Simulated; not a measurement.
## A ladder of methods for C5H6S (3-methylthiophene)

C5H6S has 12 atoms, charge 0, and is taken as a singlet. As SMILES, `Cc1ccsc1`. The shape is that of a PBE0-D4/def2-TZVP optimisation.

Each level gives the atomisation enthalpy at 298 K (kJ/mol). The values are calculated. The thermal term (zero-point and 298 K enthalpy, harmonic and unscaled) is that of HF/6-31G*; the spin-orbit lowering of the free atoms at 298 K, 2.0 kJ/mol by their spectra, is taken off.

Measured value to compare with: CRC Handbook of Chemistry and Physics gives the atomisation enthalpy at 298 K of the gas as 5087 kJ/mol.

```csv
level,kind,program,value (kJ/mol),computed − measured,CPU time (all runs)
SVWN5/cc-pVDZ,LDA,unnamed code,5812,+725,9.4 s
BLYP/cc-pVDZ,GGA,unnamed code,4910,-177,13 s
r2SCAN/cc-pVDZ,meta-GGA,unnamed code,5021,-66,28 s
PBE0/cc-pVDZ,global hybrid,unnamed code,5045,-42,15 s
CAM-B3LYP/cc-pVDZ,range-separated hybrid,unnamed code,4957,-130,17 s
B2PLYP/cc-pVDZ,double hybrid,unnamed code,4868,-219,24 s
MP2/cc-pVDZ,perturbation theory,unnamed code,4775,-312,7.6 s
CCSD(T)/cc-pVDZ,coupled cluster or CI,unnamed code,4642,-445,82 s
```

Nearest: PBE0/cc-pVDZ (-42 kJ/mol); farthest: SVWN5/cc-pVDZ (+725 kJ/mol). Computed less measured by kind, in kJ/mol (of the ab initio rows, those in cc-pVDZ): LDA +725; GGA -177; meta-GGA -66; global hybrid -42; range-separated hybrid -130; double hybrid -219; perturbation theory -312; coupled cluster or CI -445. Wave-function methods converge slowly with the basis and bind too weakly in sets of this size; that is part of their error here. CPU times are rough (shared hosts).

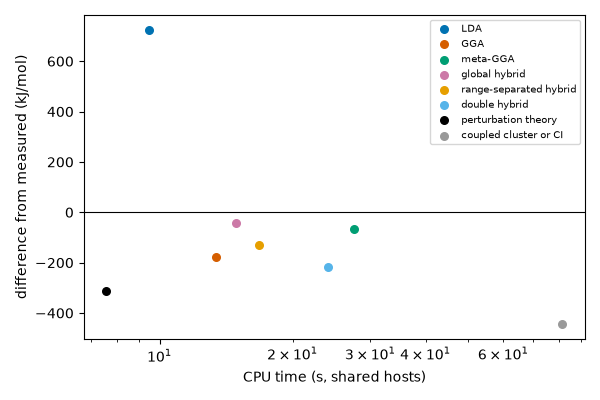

Difference from the measured value against processor time, one point a level.

Hardware for the timed runs behind this: one thread of Arm Neoverse V2. The machines were shared, and the program was a development build.
